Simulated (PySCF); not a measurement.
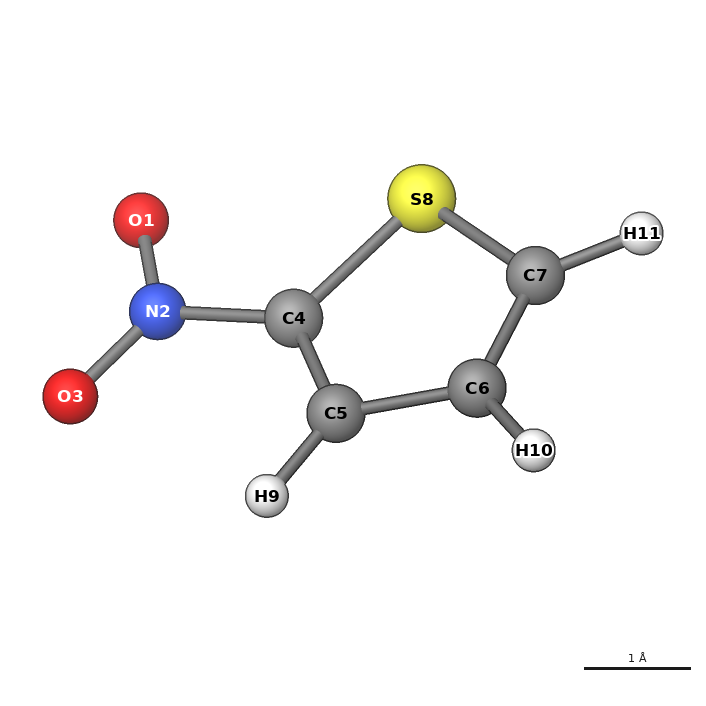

Orthographic view with a scale bar. Computed geometry: PBE0-D3(BJ)/def2-SVP optimisation. No frequency run is at hand to confirm it as a minimum.

Give an XYZ file in the frame of the picture: x to the right, y up, z towards the viewer, origin at the mean of the atomic positions.

```xyz
11
C4H3NO2S
O   -2.01   1.10  -1.86
N   -1.85   0.24  -1.02
O   -2.68  -0.57  -0.67
C   -0.56   0.17  -0.40
C   -0.15  -0.73   0.55
C    1.18  -0.49   0.94
C    1.74   0.58   0.28
S    0.66   1.31  -0.83
H   -0.81  -1.51   0.93
H    1.72  -1.08   1.69
H    2.75   0.98   0.39
```

The PBE0-D3(BJ)/def2-SVP geometry optimisation behind this (11 atoms in its input) took 82 s (wall time) on one thread of Arm Neoverse V2, with a peak memory of 0.55 GiB. The host was shared, so the time is rough.
